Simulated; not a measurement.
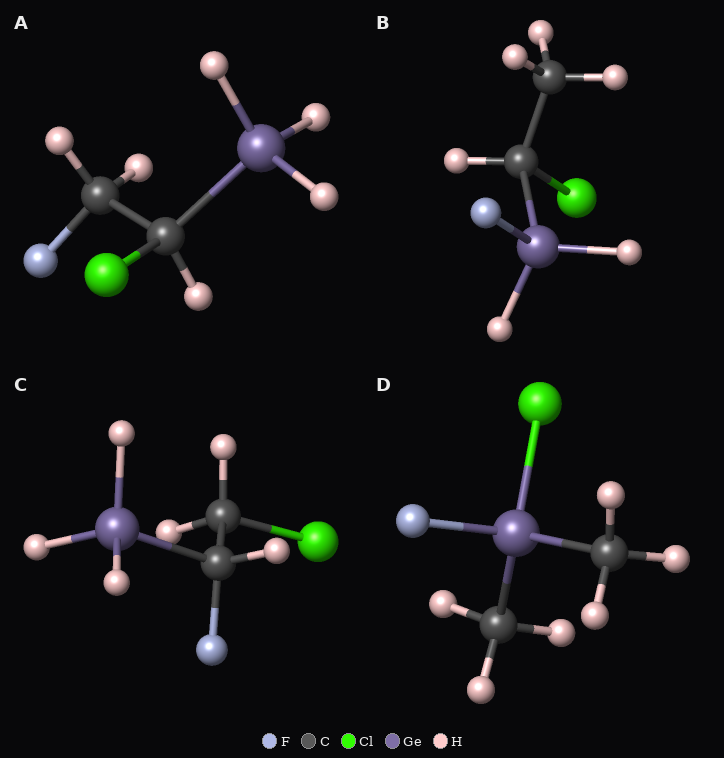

Simulated data, not a measurement (program: the program).

> Match each picture to its SMILES.
(1) FC[C@H](Cl)[GeH3]
(2) C[C@@H](Cl)[GeH2][F]
(3) F[C@H]([GeH3])CCl
(4) [CH3][Ge]([CH3])([F])[Cl]

A is (1), B is (2), C is (3), D is (4).

Cost: 4 timed runs behind this took 13 to 23 s of wall time each, on 2 threads of AMD EPYC 7R13, plus one NVIDIA H100 GPU for 2 of the runs. Shared hosts and GPUs; development build.
